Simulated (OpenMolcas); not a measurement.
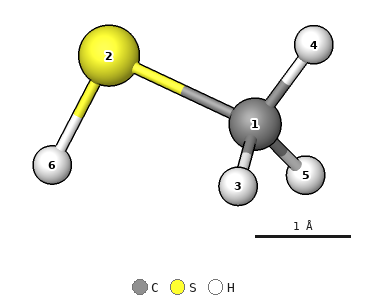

**Figure 1.** The structure (ball-and-stick view, seen at a tilt; atoms are numbered from 1 in the order of the input). Bond lengths as drawn: C–H 1.09 Å, C–S 1.81 Å and H–S 1.34 Å.

## Excited-state calculation of CH4S (part 1 of 4)

CH4S, computed with CASSCF/ANO-XS-VDZP, DKH2 (OpenMolcas 26.06).

The geometry comes from this level: PBE0-D4/def2-TZVP.

## Input file
```
>>> EXPORT MOLCAS_PRINT=2

&GATEWAY
  BasisSet
  C.ANO-XS-MB....
  C1 -0.144730 -0.282510 -0.375110 angstrom
  End of Basis
  BasisSet
  S.ANO-XS-MB....
  S2 0.565000 0.041950 1.253720 angstrom
  End of Basis
  BasisSet
  H.ANO-XS-MB....
  H3 -1.183620 0.040360 -0.430010 angstrom
  H4 -0.109440 -1.363350 -0.511920 angstrom
  H5 0.439040 0.186520 -1.166170 angstrom
  H6 0.433740 1.377050 1.229490 angstrom
  End of Basis
  Finite

&SEWARD
  Relativistic=R02E00

&RASSCF
  FileOrb=$CurrDir/step1.ScfOrb
  Spin=1
  Nactel=8 0 0
  Inactive=9
  Ras2=8
  CIRoot=2 2 1
  OrbListing=Nothing
>>> COPY $Project.RunFile RUNFIL1
>>> COPY $Project.RasOrb INPORB

&GATEWAY
  BasisSet
  C.ANO-XS-VDZP....
  C1 -0.144730 -0.282510 -0.375110 angstrom
  End of Basis
  BasisSet
  S.ANO-XS-VDZP....
  S2 0.565000 0.041950 1.253720 angstrom
  End of Basis
  BasisSet
  H.ANO-XS-VDZP....
  H3 -1.183620 0.040360 -0.430010 angstrom
  H4 -0.109440 -1.363350 -0.511920 angstrom
  H5 0.439040 0.186520 -1.166170 angstrom
  H6 0.433740 1.377050 1.229490 angstrom
  End of Basis
  Finite

&SEWARD
  Relativistic=R02E00
>>> COPY $Project.RunFile RUNFIL2

&EXPBAS

&RASSCF
  FileOrb=$Project.ExpOrb
  Spin=1
  Nactel=8 0 0
  Inactive=9
  Ras2=8
  CIRoot=2 2 1
  OrbListing=NoCore
```

Command:
```bash
export MOLCAS_MEM=1860
pymolcas step2.inp > step2.log
```

## What the program printed
```
--- Start Module: gateway ---

                                              &GATEWAY

                       available to each process: 1.9 GB of memory, 1 thread

++    Symmetry information:
      ---------------------

                    Character Table for C1

                             E
                    a        1  x, y, xy, Rz, z, xz, Ry, yz, Rx, I
--

++    Basis set information:
      ----------------------

      Basis set label: C.ANO-XS...2S1P.

      Electronic valence basis set:
      ------------------
      Associated Effective Charge   6.000000 au
      Associated Actual Charge      6.000000 au
      Nuclear Model: Finite nucleus - Gaussian distribution
        Gaussian exponent, Xi/bohr**(-2):  6.80775E+08

      Shell  nPrim  nBasis  Cartesian Spherical Contaminant
         s       8       2        X
         p       4       1        X

      Basis set label: S.ANO-XS...3S2P.

      Electronic valence basis set:
      ------------------
      Associated Effective Charge  16.000000 au
      Associated Actual Charge     16.000000 au
      Nuclear Model: Finite nucleus - Gaussian distribution
        Gaussian exponent, Xi/bohr**(-2):  4.04080E+08

      Shell  nPrim  nBasis  Cartesian Spherical Contaminant
         s      11       3        X
         p       7       2        X

      Basis set label: H.ANO-XS...1S.

      Electronic valence basis set:
      ------------------
      Associated Effective Charge   1.000000 au
      Associated Actual Charge      1.000000 au
      Nuclear Model: Finite nucleus - Gaussian distribution
        Gaussian exponent, Xi/bohr**(-2):  2.12482E+09

      Shell  nPrim  nBasis  Cartesian Spherical Contaminant
         s       4       1        X
--

++    Molecular structure info:
      -------------------------

                    ************************************************
                    **** Cartesian Coordinates / bohr, angstrom ****
                    ************************************************

     Center  Label                x              y              z                     x              y              z
        1      C1              -0.273500      -0.533867      -0.708855             -0.144730      -0.282510      -0.375110
        2      S2               1.067695       0.079274       2.369187              0.565000       0.041950       1.253720
        3      H3              -2.236718       0.076269      -0.812601             -1.183620       0.040360      -0.430010
        4      H4              -0.206812      -2.576358      -0.967389             -0.109440      -1.363350      -0.511920
        5      H5               0.829665       0.352472      -2.203742              0.439040       0.186520      -1.166170
        6      H6               0.819650       2.602247       2.323399              0.433740       1.377050       1.229490

                    ***************************************
                    *    InterNuclear Distances / bohr    *
                    ***************************************

               1 C1            2 S2            3 H3            4 H4            5 H5            6 H6
    1 C1       0.000000
    2 S2       3.413077        0.000000
    3 H3       2.058459        4.587258        0.000000
    4 H4       2.059869        4.450785        3.343787        0.000000
    5 H5       2.058460        4.587263        3.378500        3.343785        0.000000
    6 H6       4.497194        2.535551        5.055338        6.221002        5.055354        0.000000

                    *******************************************
                    *    InterNuclear Distances / angstrom    *
                    *******************************************

               1 C1            2 S2            3 H3            4 H4            5 H5            6 H6
    1 C1       0.000000
    2 S2       1.806122        0.000000
    3 H3       1.089289        2.427472        0.000000
    4 H4       1.090036        2.355254        1.769456        0.000000
    5 H5       1.089290        2.427475        1.787825        1.769455        0.000000
    6 H6       2.379813        1.341756        2.675170        3.292012        2.675178        0.000000

                    **************************************
                    *    Valence Bond Angles / degree    *
                    **************************************
                          Atom centers                 Phi
                      3 H3       1 C1       4 H4       108.57
                      3 H3       1 C1       5 H5       110.30
                      4 H4       1 C1       5 H5       108.57
--

            Nuclear Potential Energy             56.53514975 au

--- Stop Module: gateway /rc=_RC_ALL_IS_WELL_ ---

--- Start Module: seward ---

                                              &SEWARD

                       available to each process: 1.9 GB of memory, 1 thread

               SEWARD will generate:
                  Multipole Moment integrals up to order  2
                  Kinetic Energy integrals
                  Nuclear Attraction integrals (finite nuclei - Gaussian type)
                  One-Electron Hamiltonian integrals
                  Velocity integrals
                  Relativistic Douglas-Kroll-Hess integrals:
                    - Parametrization         : EXP
                    - DKH order of Hamiltonian: 2
                    - DKH order of Properties : 0
                         - multipole moment operators
                         - electric potential operators
                         - contact operators
                  Orbital angular momentum around (  0.6261  -0.0711   1.3659 )
                  Velocity quadrupole around (  0.6261  -0.0711   1.3659 )
                  Two-Electron Repulsion integrals

                   Integrals are discarded if absolute value <: 1.00E-14
                   Integral cutoff threshold is set to       <: 1.00E-16

            Nuclear Potential Energy             56.53514975 au

      Basis set specifications :
      Symmetry species         a
      Basis functions           18

--- Stop Module: seward /rc=_RC_ALL_IS_WELL_ ---

--- Start Module: rasscf ---

                                              &RASSCF

                       available to each process: 1.9 GB of memory, 1 thread

      Header of the ONEINT file:
      --------------------------

      OrdInt status: non-squared

      Cartesian coordinates in angstrom:
      -----------------------------------------------------
      No.  Label        X            Y            Z
      -----------------------------------------------------
       1   C1        -0.14473000  -0.28251000  -0.37511000
       2   S2         0.56500000   0.04195000   1.25372000
       3   H3        -1.18362000   0.04036000  -0.43001000
       4   H4        -0.10944000  -1.36335000  -0.51192000
       5   H5         0.43904000   0.18652000  -1.16617000
       6   H6         0.43374000   1.37705000   1.22949000
      -----------------------------------------------------
      Nuclear repulsion energy =   56.53514975

++    Wave function specifications:
      -----------------------------

      Number of closed shell electrons          18
      Number of electrons in active shells       8
      Max number of holes in RAS1 space          0
      Max nr of electrons in RAS3 space          0
      Number of inactive orbitals                9
      Number of active orbitals                  8
      Number of secondary orbitals               1
      Spin quantum number                      0.0
      State symmetry                             1
--

++    Orbital specifications:
      -----------------------

      Symmetry species                           1
                                                 a
      Frozen orbitals                            0
      Inactive orbitals                          9
      Active orbitals                            8
      RAS1 orbitals                              0
      RAS2 orbitals                              8
      RAS3 orbitals                              0
      Secondary orbitals                         1
      Deleted orbitals                           0
      Number of basis functions                 18
--

++    CI expansion specifications:
      ----------------------------

      Number of CSFs                          1764
      Number of spin combinations             2485
      Number of determinants                  4900
      Number of root(s) required                 2
      Root chosen for geometry opt.              2
      CI roots used                              1     2
      weights                                0.500 0.500
      highest root included in the CI            2
      max. size of the explicit Hamiltonian    200
--

++    Optimization specifications:
      ----------------------------

      RASSCF algorithm: Conventional
      Maximum number of macro iterations       200
      Maximum number of SX iterations          100
      Threshold for RASSCF energy            1.000E-08
      Threshold for max MO rotation          1.000E-01
      Threshold for max BLB element          1.000E-04
      Level shift parameter                  5.000E-01
      Make Quasi-Newton update
--

      The MO-coefficients are taken from the file:
      step1.ScfOrb
      Title: SCF orbitals

      Total molecular charge    0.00

      ************************************************************************************************************************
      *                                            Wave function control section                                             *
      ************************************************************************************************************************

                                         RASSCF iterations: Energy and convergence statistics
                                         ----------------------------------------------------

          iter iter root      energy       change     param      element    value   shift minimum  type update hh:mm:ss
 Nr of preliminary CI iterations:   3
        1   1   17    0  -438.46456740    0.00E+00  -2.10E-01*  10  18 1 -3.74E-02*  0.00   0.00    SX    NO    0:00:00
        2   3   10    0  -438.47379158   -9.22E-03* -1.13E-01*   9  11 1  4.49E-03*  0.00   0.00    SX    NO    0:00:00
        3   3   11    0  -438.47612743   -2.34E-03* -5.65E-02    9  15 1 -2.78E-03*  0.00   0.00    SX    NO    0:00:00
        4   3   11    0  -438.47665173   -5.24E-04* -2.52E-02    8  15 1 -2.33E-03*  0.00   0.00    SX    NO    0:00:00
        5   3   11    0  -438.47677046   -1.19E-04* -2.28E-02    8  15 1 -1.50E-03*  0.00   1.98    LS   YES    0:00:00
        6   4   10    0  -438.47680857   -3.81E-05* -4.74E-02    7  15 1 -8.13E-04*  0.00   1.08    QN   YES    0:00:00
        7   4   10    0  -438.47684902   -4.04E-05* -6.02E-02   17  18 1 -4.24E-04*  0.00   2.50    LS   YES    0:00:00
        8   4   11    0  -438.47697126   -1.22E-04* -5.13E-01*  17  18 1 -8.36E-04*  0.00   2.50    LS   YES    0:00:00
        9   6   16    0  -438.48178017   -4.81E-03*  4.24E-01*  16  18 1  4.46E-03*  0.00   0.00    SX    NO    0:00:00
       10   4   11    0  -438.48690755   -5.13E-03*  9.74E-02    7  16 1 -1.90E-03*  0.00   1.07    QN   YES    0:00:00
       11   3   10    0  -438.48735168   -4.44E-04*  1.54E-01*   9  14 1 -1.86E-03*  0.00   2.42    QN   YES    0:00:00
       12   4    9    0  -438.48788831   -5.37E-04*  7.26E-02    7  16 1  2.38E-03*  0.00   1.31    QN   YES    0:00:00
       13   4    9    0  -438.48805931   -1.71E-04*  6.52E-02    7  16 1  2.17E-03*  0.00   1.54    QN   YES    0:00:00
       14   4    9    0  -438.48820103   -1.42E-04* -1.72E-01*   7  16 1  8.69E-04*  0.00   2.43    QN   YES    0:00:00
       15   5   10    0  -438.48855924   -3.58E-04*  2.74E-01*   7  16 1 -2.54E-03*  0.00   1.50    QN   YES    0:00:00
       16   5   10    0  -438.48858703   -2.78E-05* -1.17E-01*   7  16 1 -9.55E-03*  0.00   0.57    QN   YES    0:00:00
       17   5   10    0  -438.48903653   -4.50E-04* -5.82E-02    7  16 1 -6.06E-03*  0.00   1.52    QN   YES    0:00:00
       18   3    9    0  -438.48945530   -4.19E-04* -1.77E-01*   7  16 1 -4.60E-03*  0.00   2.50    QN   YES    0:00:00
       19   4   10    0  -438.49034187   -8.87E-04* -1.06E-01*   9  16 1  3.54E-03*  0.00   1.83    LS   YES    0:00:00
       20   4   10    0  -438.49058737   -2.45E-04*  4.93E-02    9  16 1  3.97E-03*  0.00   1.46    QN   YES    0:00:00
       21   4   10    0  -438.49072825   -1.41E-04* -2.61E-02    9  16 1  1.96E-03*  0.00   1.34    QN   YES    0:00:00
       22   4    9    0  -438.49075390   -2.57E-05*  5.83E-03    9  16 1  4.06E-04*  0.00   1.16    QN   YES    0:00:00
       23   3    8    0  -438.49075611   -2.21E-06* -2.31E-03    9  14 1 -1.63E-04*  0.00   1.21    QN   YES    0:00:00
       24   4    8    0  -438.49075652   -4.14E-07*  2.83E-03    9  16 1 -8.06E-05   0.00   1.39    QN   YES    0:00:00
       25   4    8    0  -438.49075666   -1.37E-07* -2.95E-03    9  18 1 -4.32E-05   0.00   1.45    QN   YES    0:00:00
       26   3    8    0  -438.49075671   -4.90E-08* -2.13E-03   10  18 1  1.71E-05   0.00   1.47    QN   YES    0:00:00
       27   3    7    0  -438.49075673   -1.54E-08*  6.65E-04    9  16 1  1.72E-05   0.00   1.32    QN   YES    0:00:00
       28   1    6    0  -438.49075673   -2.26E-09   2.40E-04    9  16 1  6.36E-06   0.00   1.06    QN   YES    0:00:00
      Convergence after 28 iterations
       29   1    6    0  -438.49075673   -2.13E-10   2.40E-04   10  18 1 -2.04E-06   0.00   1.06    QN   YES    0:00:00

      ************************************************************************************************************************
                                                      Wave function printout:
                       occupation of active orbitals, and spin coupling of open shells (u,d: Spin up or down)
      ************************************************************************************************************************

      Note: transformation to natural orbitals
      has been made, which may change the order of the CSFs.

      printout of CI-coefficients larger than  0.05 for root  1
      energy=    -438.632553
      conf/sym  11111111     Coeff  Weight
             1  22220000   0.97650 0.95356
            10  2u22d000  -0.08938 0.00799
            60  22020200  -0.09363 0.00877
            88  20222000  -0.09465 0.00896
           113  02220020  -0.07235 0.00523

      printout of CI-coefficients larger than  0.05 for root  2
      energy=    -438.348960
      conf/sym  11111111     Coeff  Weight
             2  222ud000  -0.97510 0.95083
            38  2u2d2000  -0.10851 0.01177
            39  2u2dud00  -0.06140 0.00377
           215  220ud200   0.09444 0.00892
           320  022ud020   0.07323 0.00536

      Natural orbitals and occupation numbers for root  1
      sym 1:   1.981711   1.968649   1.974619   1.997754   0.029434   0.027909   0.018726   0.001198

      Natural orbitals and occupation numbers for root  2
      sym 1:   1.979864   1.989595   1.971720   1.001450   0.998986   0.037209   0.019584   0.001592

      ************************************************************************************************************************
      *                                                    Final results                                                     *
      ************************************************************************************************************************

++    Final optimization conditions:
      ------------------------------

      Average CI energy                            -438.49075673
      RASSCF energy for state  2                   -438.34896018
      Super-CI energy                                -0.00000000
      RASSCF energy change                            0.00000000
      Max change in MO coefficients               2.908E-04
      Max non-diagonal density matrix element     2.399E-04
      Maximum BLB matrix element                 -2.043E-06
      (orbital pair  10,  18 in symmetry   1)
      Norm of electronic gradient            3.765E-02
--

      Final state energy(ies):
      ------------------------

::    RASSCF root number  1 Total energy:   -438.63255328
::    RASSCF root number  2 Total energy:   -438.34896018
      Von Neumann Entropy (Root   1) =  0.30047

      Mulliken population analysis for root number:  1
      -----------------------------------------------

++    Molecular charges:
      ------------------

      Mulliken charges per centre
      ---------------------------

                C1      S2      H3      H4      H5      H6
      Total    6.8088 15.9882  0.7477  0.7715  0.7837  0.9002

      N-E     -0.8088  0.0118  0.2523  0.2285  0.2163  0.0998

      Total electronic charge=   26.000000

      Total            charge=   -0.000000
--

      Expectation values of various properties for root number:  1
      -----------------------------------------------------------

++    Molecular properties:
      ---------------------
```

Time and hardware: the OpenMolcas run behind this (6 atoms in its input) needed 11 s of wall time on one thread of AMD EPYC 7B13 (Zen 3). The host was shared, so the time is rough.
